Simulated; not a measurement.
# Sc on Au(111): change of the work function

How does one ordered layer of Sc (fcc site) change the work function of Au(111), and what dipole does each adsorbate carry?

Program: an electronic-structure code. Level of theory: plane-wave DFT, PBEsol, built-in PAW, in the first sound run; inputs show where later runs differ. Results are calculated unless marked as measured.

## Step 1: The starting structure

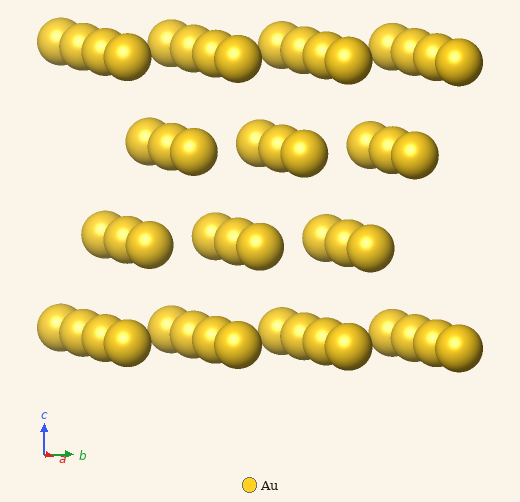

Start, viewed from the side, with the c axis up; gold yellow. 3×3×1 cells are drawn. Some periodic images of atoms are drawn too.

The cell holds 4 atoms: 4 Au. Its edges and angles: a = 2.885 Å, b = 2.885 Å, c = 25.067 Å, α = 90.0°, β = 90.0°, γ = 60.0°. Vacuum lies along c.

Coordinates:

```cif
data_structure
_symmetry_space_group_name_H-M 'P 1'
_symmetry_Int_Tables_number 1
_cell_length_a 2.8850
_cell_length_b 2.8850
_cell_length_c 25.0668
_cell_angle_alpha 90.000
_cell_angle_beta 90.000
_cell_angle_gamma 60.000
_cell_volume 180.68
loop_
_atom_site_label
_atom_site_type_symbol
_atom_site_fract_x
_atom_site_fract_y
_atom_site_fract_z
_atom_site_occupancy
Au1 Au 0.00000 0.00000 0.35904 1
Au2 Au 0.33333 0.33333 0.45301 1
Au3 Au 0.66667 0.66667 0.54699 1
Au4 Au 0.00000 0.00000 0.64096 1
```

## Step 2: The clean slab

The bare slab comes first, as the zero from which every change is counted. The two lowest layers are held at bulk places and the upper ones relax. The dipole correction removes the false field that a one-sided slab makes across the periodic vacuum, so each face gets a flat vacuum level of its own.

input.yaml reads:

```yaml
crystal:
  lattice:
    - [2.8849956672, 0.0, 0.0]
    - [1.4424978336, 2.4984795376, 0.0]
    - [0.0, 0.0, 25.0667672949]
  atoms:
    - { symbol: Au, position: [0.0, 0.0, 0.3590411118] }
    - { symbol: Au, position: [0.3333333333, 0.3333333333, 0.4530137039] }
    - { symbol: Au, position: [0.6666666667, 0.6666666667, 0.5469862961] }
    - { symbol: Au, position: [0.0, 0.0, 0.6409588882] }
kpoints:
  mp_grid: { grid: [12, 12, 1] }
hamiltonian:
  xc: pbesol
scf:
  occupations: { method: fermi_dirac, width: 0.1 }
  convergence: { dr2_threshold: 1.0e-08 }
efield:
  axis: 3
  dipole_correction: true
  ramp_position: 0.97
  ramp_width: 0.06
relax:
  f_tol: 0.02
  max_steps: 60
  constraints: [{ sites: [0, 1] }]
output:
  write_potential: true
  write_density: true
  volumetric_format: npy
```

Launch:

```sh
$ dft run input.yaml --threads 4 --pin off --max-ram 6144MiB --backend cpu --events-out ev --progress --plain --runs-dir out
```

Numbers of over 12 decimals in the logs are rounded to 6 here.

Log:

```text
Engine: dft, aarch64-unknown-linux-gnu
Pseudopotentials: kind: paw
Pseudopotential: Au, paw, valence charge 19, recommended cutoff 420 eV (normal), Au.paw
Functional definition: PBEsol
  exchange = pbesol_x
  correlation = pbesol_c
Crystal: 4 atoms, lattice volume = 180.684 Å³
Basis set: ecut = 420 eV, 3551 PW (Γ), exchange–correlation on 40×40×360 points (8 copies of the dense FFT grid, shifted against one another)
Bands: 46, of which v1, the nominal top of the filled ones, is band 38 counted from 1 (37 counted from 0)
Symmetry: 6 space group operations
k-points: 19 of 144 (time reversal used)
Non-local potential: Au, projectors of the file, l = 0: 3, l = 1: 2, l = 2: 2, l = 3: 1
PAW form: soft (Blöchl's): semilocal exchange-correlation on the pseudo side does not see the compensation charge
PAW frozen core: Au, regenerated for the run's functional, and the local potential with it (the file was generated under x = pbe(κ = 0.804, μ = 0.219515), c = pbe(β = 0.066725))
PAW one-centre angular grid: Au, 590 points (default); XC on 64 Gauss nodes
Initial density: superposition of atomic densities (neutral atoms: chi_scale 0, normalization atom), corrected by the library's trained network
Initial wavefunctions: pseudopotential atomic-orbital guess
Functional: x = pbesol(κ = 0.804, μ = 0.123457), c = pbesol(β = 0.046)
SCF iter   1: F=—  HF=-52027.519362 eV  |F-HF|=—  |Δ(HF+E_count)|=         —  Δρ=4.82e-3  dr2=2.02e-1  ethr=1.77e-3  p=0.000 e·Å  D=2.37e-14 V/Å  ΔV_dip=-0.00 eV  dr2_dipole=2.96e-8  V_vac-E_F(+/−)=4.82/4.82 eV  ⟨swp⟩=9.0  Hψ=3907  notcnv=0  defer=10
efield: sawtooth ramp at fractional position 0.9700 (set: `efield.ramp_position`, or a place that a band, a saddle search or an elastic batch's reference lends), width 0.0600; the density the first Hamiltonian is built on has a dipole p = 0.000 e·Å; the dipole correction subtracts the counter field D = 2.37e-14 V/Å, which shifts the + side's vacuum level by -0.00 eV against the − side's; the planar-averaged density in the ramp window peaks in size at 8.1e-6 e/Å³
preconditioner: auto → LDOS  [metal: Δε(μ)=0.142 eV  Ē_g=9.105 eV  σ=0.100 eV  W_gap=0.32  n_scr=18 (ndim 8)  ℏωp=18.3 eV  f_vac=0.579  D(μ)=1.84/eV (n_scr^D=10)  β→1.0]
SCF iter   2: F=—  HF=-52027.516456 eV  |F-HF|=—  |Δ(HF+E_count)|=   2.91e-3  Δρ=4.53e-3  dr2=4.74e-2  ethr=2.65e-4  p=-0.000 e·Å  D=-4.46e-5 V/Å  ΔV_dip=0.00 eV  dr2_dipole=5.92e-9  V_vac-E_F(+/−)=5.31/5.31 eV  ⟨swp⟩=2.3  Hψ=1563  notcnv=0  defer=28
SCF iter   3: F=—  HF=-52027.505692 eV  |F-HF|=—  |Δ(HF+E_count)|=   1.08e-2  Δρ=7.77e-4  dr2=3.87e-3  ethr=6.24e-5  p=-0.000 e·Å  D=-1.25e-5 V/Å  ΔV_dip=0.00 eV  dr2_dipole=1.45e-8  V_vac-E_F(+/−)=5.19/5.19 eV  ⟨swp⟩=2.2  Hψ=1458  notcnv=0  defer=28
SCF iter   4: F=—  HF=-52027.505227 eV  |F-HF|=—  |Δ(HF+E_count)|=   4.66e-4  Δρ=2.38e-4  dr2=2.68e-4  ethr=5.10e-6  p=-0.000 e·Å  D=-4.34e-6 V/Å  ΔV_dip=0.00 eV  dr2_dipole=8.86e-11  V_vac-E_F(+/−)=5.23/5.23 eV  ⟨swp⟩=2.2  Hψ=1332  notcnv=0  defer=28
SCF iter   5: F=—  HF=-52027.505204 eV  |F-HF|=—  |Δ(HF+E_count)|=   2.26e-5  Δρ=7.93e-5  dr2=1.04e-5  ethr=3.52e-7  p=-0.000 e·Å  D=-2.11e-6 V/Å  ΔV_dip=0.00 eV  dr2_dipole=3.82e-11  V_vac-E_F(+/−)=5.24/5.23 eV  ⟨swp⟩=2.0  Hψ=1261  notcnv=0  defer=28
SCF iter   6: F=—  HF=-52027.505182 eV  |F-HF|=—  |Δ(HF+E_count)|=   2.21e-5  Δρ=2.66e-5  dr2=1.18e-6  ethr=1.37e-8  p=-0.000 e·Å  D=-1.13e-6 V/Å  ΔV_dip=0.00 eV  dr2_dipole=4.58e-11  V_vac-E_F(+/−)=5.24/5.24 eV  ⟨swp⟩=3.1  Hψ=1722  notcnv=0  defer=28
SCF iter   7: F=—  HF=-52027.505242 eV  |F-HF|=—  |Δ(HF+E_count)|=   5.99e-5  Δρ=5.98e-6  dr2=9.74e-8  ethr=1.55e-9  p=-0.000 e·Å  D=-4.19e-7 V/Å  ΔV_dip=0.00 eV  dr2_dipole=1.10e-11  V_vac-E_F(+/−)=5.24/5.24 eV  ⟨swp⟩=2.3  Hψ=1346  notcnv=0  defer=27
SCF iter   8: F=-52027.505242 eV  HF=-52027.505242 eV  |F-HF|=1.90e-8  |Δ(HF+E_count)|=   5.88e-8  Δρ=1.69e-6  dr2=8.04e-9  ethr=1.32e-11  p=-0.000 e·Å  D=-1.82e-7 V/Å  ΔV_dip=0.00 eV  dr2_dipole=1.06e-12  V_vac-E_F(+/−)=5.24/5.24 eV  ⟨swp⟩=10.8  Hψ=6403  notcnv=0
SCF 1 converged in 8 iterations: F = -52027.505242 eV  dr2 = 8.04e-9
  greatest PAW one-centre occupation: 1.001 electrons in one spin orbital (limit 2), on the Au atom at site 1 (counted from 0), in its partial waves of l = 0
relax step   1: F+E_penalty+E_count = -52027.50524213 eV  Δ(F+E_penalty+E_count) = +0.000e0 eV  max|allowed force component| = 1.540e-1 eV/Å  Δτ_max = 0.0000 Å  (8 SCF iters, accepted)
Initial density: handed on by an earlier stage of this run
Initial wavefunctions: those handed on with the density
iter 1 solved again at ethr=1.01e-5 eV; its pass at ethr=3.10e-3 eV (dr2=7.64e-3 eV) is discarded
SCF iter   1: F=—  HF=-52027.504854 eV  |F-HF|=—  |Δ(HF+E_count)|=         —  Δρ=1.93e-3  dr2=8.60e-3  ethr=1.01e-5  p=-0.000 e·Å  D=-3.53e-7 V/Å  ΔV_dip=0.00 eV  dr2_dipole=1.24e-3  V_vac-E_F(+/−)=5.24/5.24 eV  ⟨swp⟩=2.7  Hψ=3276  notcnv=0  defer=31
efield: sawtooth ramp at fractional position 0.9700 (set: `efield.ramp_position`, or a place that a band, a saddle search or an elastic batch's reference lends), width 0.0600; the density the first Hamiltonian is built on has a dipole p = -0.000 e·Å; the dipole correction subtracts the counter field D = -3.53e-7 V/Å, which shifts the + side's vacuum level by +0.00 eV against the − side's; the planar-averaged density in the ramp window peaks in size at 2.0e-6 e/Å³
preconditioner: auto → LDOS  [metal: Δε(μ)=0.132 eV  Ē_g=9.265 eV  σ=0.100 eV  W_gap=0.32  n_scr=18 (ndim 8)  ℏωp=18.3 eV  f_vac=0.581  D(μ)=1.66/eV (n_scr^D=10)  β→1.0]
SCF iter   2: F=—  HF=-52027.504513 eV  |F-HF|=—  |Δ(HF+E_count)|=   3.41e-4  Δρ=1.18e-3  dr2=6.87e-3  ethr=1.01e-5  p=-0.002 e·Å  D=-2.31e-3 V/Å  ΔV_dip=0.06 eV  dr2_dipole=1.09e-3  V_vac-E_F(+/−)=5.30/5.24 eV  ⟨swp⟩=2.2  Hψ=1438  notcnv=0  defer=31
SCF iter   3: F=—  HF=-52027.503131 eV  |F-HF|=—  |Δ(HF+E_count)|=   1.38e-3  Δρ=2.25e-4  dr2=9.01e-5  ethr=9.04e-6  p=-0.001 e·Å  D=-6.25e-4 V/Å  ΔV_dip=0.02 eV  dr2_dipole=1.94e-7  V_vac-E_F(+/−)=5.25/5.24 eV  ⟨swp⟩=2.0  Hψ=1313  notcnv=0  defer=31
SCF iter   4: F=—  HF=-52027.503102 eV  |F-HF|=—  |Δ(HF+E_count)|=   2.97e-5  Δρ=6.87e-5  dr2=1.25e-5  ethr=1.19e-7  p=-0.001 e·Å  D=-6.95e-4 V/Å  ΔV_dip=0.02 eV  dr2_dipole=5.23e-7  V_vac-E_F(+/−)=5.25/5.24 eV  ⟨swp⟩=3.2  Hψ=1782  notcnv=0  defer=31
SCF iter   5: F=—  HF=-52027.503112 eV  |F-HF|=—  |Δ(HF+E_count)|=   1.01e-5  Δρ=1.99e-5  dr2=1.52e-6  ethr=1.64e-8  p=-0.001 e·Å  D=-6.12e-4 V/Å  ΔV_dip=0.02 eV  dr2_dipole=1.53e-7  V_vac-E_F(+/−)=5.25/5.24 eV  ⟨swp⟩=2.0  Hψ=1258  notcnv=0  defer=31
SCF iter   6: F=—  HF=-52027.503165 eV  |F-HF|=—  |Δ(HF+E_count)|=   5.29e-5  Δρ=5.30e-6  dr2=1.30e-7  ethr=2.00e-9  p=-0.001 e·Å  D=-5.79e-4 V/Å  ΔV_dip=0.01 eV  dr2_dipole=1.29e-8  V_vac-E_F(+/−)=5.25/5.24 eV  ⟨swp⟩=2.0  Hψ=1272  notcnv=0  defer=31
SCF iter   7: F=-52027.503165 eV  HF=-52027.503165 eV  |F-HF|=2.17e-8  |Δ(HF+E_count)|=   1.11e-8  Δρ=1.48e-6  dr2=3.64e-9  ethr=1.32e-11  p=-0.001 e·Å  D=-5.67e-4 V/Å  ΔV_dip=0.01 eV  dr2_dipole=2.54e-11  V_vac-E_F(+/−)=5.25/5.24 eV  ⟨swp⟩=8.7  Hψ=6668  notcnv=0
SCF 2 converged in 7 iterations: F = -52027.503165 eV  dr2 = 3.64e-9
  greatest PAW one-centre occupation: 1.001 electrons in one spin orbital (limit 2), on the Au atom at site 2 (counted from 0), in its partial waves of l = 0
relax step   2: F+E_penalty+E_count = -52027.50316465 eV  Δ(F+E_penalty+E_count) = +2.077e-3 eV  max|allowed force component| = 2.427e-1 eV/Å  Δτ_max = 0.0581 Å  (7 SCF iters, rejected (line search))
SCF iter   1: F=—  HF=-52027.507287 eV  |F-HF|=—  |Δ(HF+E_count)|=         —  Δρ=1.11e-3  dr2=3.21e-3  ethr=3.79e-5  p=-0.001 e·Å  D=-5.67e-4 V/Å  ΔV_dip=0.01 eV  dr2_dipole=6.70e-4  V_vac-E_F(+/−)=5.25/5.23 eV  ⟨swp⟩=3.5  Hψ=2028  notcnv=0  defer=31
efield: sawtooth ramp at fractional position 0.9700 (set: `efield.ramp_position`, or a place that a band, a saddle search or an elastic batch's reference lends), width 0.0600; the density the first Hamiltonian is built on has a dipole p = -0.001 e·Å; the dipole correction subtracts the counter field D = -5.67e-4 V/Å, which shifts the + side's vacuum level by +0.01 eV against the − side's; the planar-averaged density in the ramp window peaks in size at 3.5e-6 e/Å³
preconditioner: auto → LDOS  [metal: Δε(μ)=0.132 eV  Ē_g=9.257 eV  σ=0.100 eV  W_gap=0.32  n_scr=18 (ndim 8)  ℏωp=18.3 eV  f_vac=0.580  D(μ)=1.66/eV (n_scr^D=10)  β→1.0]
SCF iter   2: F=—  HF=-52027.507209 eV  |F-HF|=—  |Δ(HF+E_count)|=   7.80e-5  Δρ=7.04e-4  dr2=2.58e-3  ethr=4.22e-6  p=0.001 e·Å  D=8.91e-4 V/Å  ΔV_dip=-0.02 eV  dr2_dipole=5.87e-4  V_vac-E_F(+/−)=5.22/5.24 eV  ⟨swp⟩=2.6  Hψ=1780  notcnv=0  defer=31
SCF iter   3: F=—  HF=-52027.506733 eV  |F-HF|=—  |Δ(HF+E_count)|=   4.76e-4  Δρ=1.39e-4  dr2=4.82e-5  ethr=3.40e-6  p=-0.000 e·Å  D=-1.63e-4 V/Å  ΔV_dip=0.00 eV  dr2_dipole=3.61e-6  V_vac-E_F(+/−)=5.24/5.24 eV  ⟨swp⟩=2.1  Hψ=1313  notcnv=0  defer=31
SCF iter   4: F=—  HF=-52027.506737 eV  |F-HF|=—  |Δ(HF+E_count)|=   3.97e-6  Δρ=4.81e-5  dr2=7.74e-6  ethr=6.34e-8  p=-0.000 e·Å  D=-1.45e-4 V/Å  ΔV_dip=0.00 eV  dr2_dipole=1.59e-6  V_vac-E_F(+/−)=5.24/5.24 eV  ⟨swp⟩=2.7  Hψ=1551  notcnv=0  defer=31
SCF iter   5: F=—  HF=-52027.506774 eV  |F-HF|=—  |Δ(HF+E_count)|=   3.68e-5  Δρ=1.66e-5  dr2=1.19e-6  ethr=1.02e-8  p=-0.000 e·Å  D=-2.03e-4 V/Å  ΔV_dip=0.01 eV  dr2_dipole=2.69e-7  V_vac-E_F(+/−)=5.24/5.24 eV  ⟨swp⟩=2.0  Hψ=1194  notcnv=0  defer=31
SCF iter   6: F=—  HF=-52027.506773 eV  |F-HF|=—  |Δ(HF+E_count)|=   1.19e-7  Δρ=3.38e-6  dr2=4.69e-8  ethr=1.57e-9  p=-0.000 e·Å  D=-2.30e-4 V/Å  ΔV_dip=0.01 eV  dr2_dipole=5.85e-9  V_vac-E_F(+/−)=5.24/5.24 eV  ⟨swp⟩=2.2  Hψ=1246  notcnv=0  defer=31
SCF iter   7: F=-52027.506773 eV  HF=-52027.506773 eV  |F-HF|=1.60e-8  |Δ(HF+E_count)|=   4.45e-9  Δρ=1.09e-6  dr2=3.04e-9  ethr=1.32e-11  p=-0.000 e·Å  D=-2.34e-4 V/Å  ΔV_dip=0.01 eV  dr2_dipole=9.25e-11  V_vac-E_F(+/−)=5.24/5.24 eV  ⟨swp⟩=10.3  Hψ=6263  notcnv=0
SCF 3 converged in 7 iterations: F = -52027.506773 eV  dr2 = 3.04e-9
relax step   3: F+E_penalty+E_count = -52027.50677343 eV  Δ(F+E_penalty+E_count) = -1.531e-3 eV  max|allowed force component| = 5.790e-3 eV/Å  Δτ_max = 0.0244 Å  (7 SCF iters, accepted)
NSCF: frozen V_eff on 19 k-points
the band table was solved once a step of the walk had ended and its energy, with any forces and stress, was formed, with the checks that follow a solve (4907 applications of the Hamiltonian). They found nothing against the state; the energy, forces and stress were not computed again (output.eigenvalues in the input reference)
WARN: The output density's exchange-correlation potential varies sharply where the density is thin. Do not read a vacuum level from v_tot or v_xc, or from such a field of the output density. On a cell that repeats whose density bears no net charge and no dipole along the vacuum's axis use v_es (v_loc + v_h of the components); under efield.dipole_correction with no amplitude use v_es + v_field, which holds any externa [...]
SCF converged after 7 iterations
Free energy (F): -52027.506773 eV
Harris-Foulkes:  -52027.506773 eV  (|F-HF|=1.60e-8)
Internal energy: -52027.454260 eV  (E = F + TS)
E sigma→0 (E₀):  -52027.480517 eV
Entropy (-TS):   -0.052514 eV (-13.128 meV/atom)
Fermi energy:    4.436196 eV
Dipole field:    D = -0.000221 V/Å  (p = -0.000220 e·Å, saw-weighted, corrected)
Work function:   Φ+ = 5.2418 eV   Φ− = 5.2363 eV
Levels:          The Fermi level and band energies are counted from a zero that moves with the ramp; work functions are not
--- Per-component energies (eV) ---
  E_band       = -2043.309794
  E_kinetic    = 2416.939537
  E_local      = -128376.370549  (includes V_loc(G=0)·N_el)
  E_nonlocal   = 311.033799
  E_hartree    = 63078.000709
  E_xc         = -904.143211
  E_vxc        = -1095.430599  (∫ρ·V_xc dr)
  E_paw        = -38263.399789  (= ΣΔE_a)
  E_vpaw       = -1455.502205  (= ΣTr[D̂ρ^β])
  E_aug_tail   = 0.005736  (compensation charges beyond the density's cutoff)
  E_efield     = 0.000000  (sawtooth field / dipole correction)
  E_vefield    = -0.000151  (∫n·V_field dr)
  E_ewald      = 49709.241592
  E_core_change = 1.237916  (= ΣΔE_core)
  E_smearing   = -0.052514  (= −TS)
  E_closure    = 0.000000  (closes the sum)
  Σ components = -52027.506773   (vs F -52027.506773, Δ=0.00e0)
--- Forces (eV/Å), atoms counted from 1 ---
  atom   1  Au    -0.00000000     0.00000000    -0.04755852
  atom   2  Au     0.00000000    -0.00000000     0.04155554
  atom   3  Au     0.00000000     0.00000000     0.00579035
  atom   4  Au     0.00000000    -0.00000000     0.00019058
  max |Σ_I F_I| component: 2.20e-5 eV/Å
--- Band table (eV; the first three rows and the last of 19) ---
  k-point 0: bands = [... 34 lower, 1.5715, 2.0876, 2.0876, 2.4575, 2.4575, 3.1601, 4.4899, 9.1055, ... 4 higher]
  k-point 1: bands = [... 34 lower, 1.6160, 1.8193, 2.0852, 2.2732, 2.4671, 3.5990, 5.1117, 9.2174, ... 4 higher]
  k-point 2: bands = [... 34 lower, 1.5931, 1.6035, 2.0760, 2.4898, 2.5679, 4.3493, 6.3635, 9.5585, ... 4 higher]
  k-point 18: bands = [... 34 lower, 2.3142, 2.3166, 7.2912, 7.3034, 7.3043, 7.9589, 9.2363, 9.2390, ... 4 higher]
--- Relaxed structure (3 steps of the walk, 2 accepted, 0 SCFs on fresh bases) ---
  F+E_penalty+E_count = -52027.50677343 eV   max|allowed force component| = 5.790e-3 eV/Å
  atoms:
    - { symbol: Au, position: [0.0, 0.0, 0.359041] }
    - { symbol: Au, position: [0.333333, 0.333333, 0.453014] }
    - { symbol: Au, position: [0.666667, 0.666667, 0.546013] }
    - { symbol: Au, position: [-7.466652742267858e-19, 0, 0.640494] }
```

Run time: 17 s. Hardware: 4 threads of Arm Neoverse N1, shared host; peak memory 0.51 GiB.

Relaxation path:

| step | energy less that of the first step (eV) | largest force component (eV/Å) |
| --- | --- | --- |
| 1 | 0.0000 | 0.1540 |
| 2 | 0.0021 | 0.2427 |
| 3 | -0.0015 | 0.0058 |

Relaxation step 2 was tried and not accepted.

The run keeps the 6 symmetry operations that it works with, so distortions that break them were not tested.

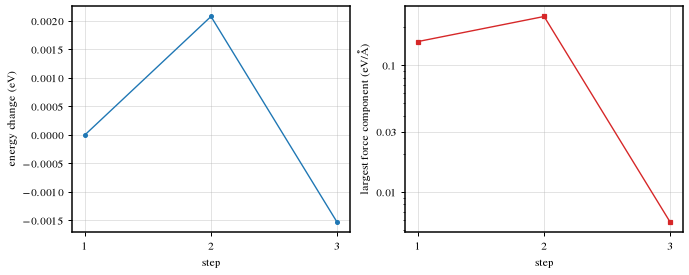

Energy and largest force along the relaxation.

The atoms that moved most (Å):

| atom | dx | dy | dz | length |
| --- | --- | --- | --- | --- |
| Au3 | 0.000 | 0.000 | -0.024 | 0.024 |
| Au4 | 0.000 | 0.000 | -0.012 | 0.012 |

Numbers from this step:

```
energy at zero smearing   : -52027.4805 eV
work function, upper face : 5.242 eV
dipole along the normal   : -2.20e-4 e·Å
```

Running mean over 2.356 Å of the planar mean; the ramp of the sawtooth is left out. Electron's electrostatic potential energy less the Fermi level against z:

| z (Å) | electron's electrostatic potential energy less the Fermi level (eV) |
| --- | --- |
| 4 | 5.24 |
| 5 | 5.23 |
| 6 | 5.18 |
| 7 | 4.18 |
| 8 | -3.34 |
| 9 | -8.18 |
| 10 | -8.52 |
| 11 | -8.61 |
| 12 | -8.78 |
| 13 | -8.79 |
| 14 | -8.58 |
| 15 | -8.40 |
| 16 | -8.21 |
| 17 | -3.83 |
| 18 | 3.99 |
| 19 | 5.17 |
| 20 | 5.24 |
| 21 | 5.24 |
| 22 | 5.24 |

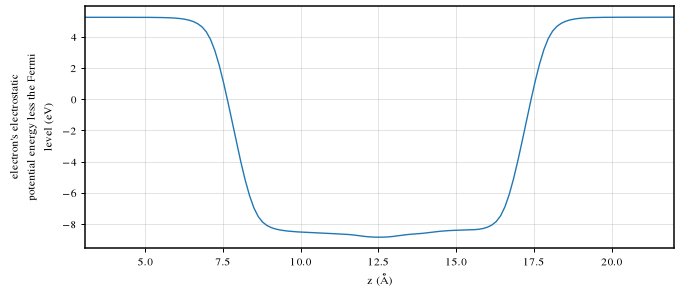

Electron's electrostatic potential energy less the Fermi level, plotted against z.

The relaxation took 3 steps and lowered the energy by 0.0015 eV; the largest force on the free atoms ends at 0.0058 eV/Å.

The work function of the upper face is 5.24 eV.

(Continued in part 2 of 4.)

[Logs are printed without paths, hosts, clocks, repeated set-up lines and the standing remarks that a program may print on its own settings, such as how far it seeks lower states.]

[Hosts, paths, dates, database ids (printed as entryN), source tags and the programs' standing remarks are cut or masked in the printed files.]

[Maps of the electrostatic potential energy from the program leave out the sawtooth potential of an applied field or a dipole correction, so their vacuum need not be flat; planar profiles and work functions include it.]
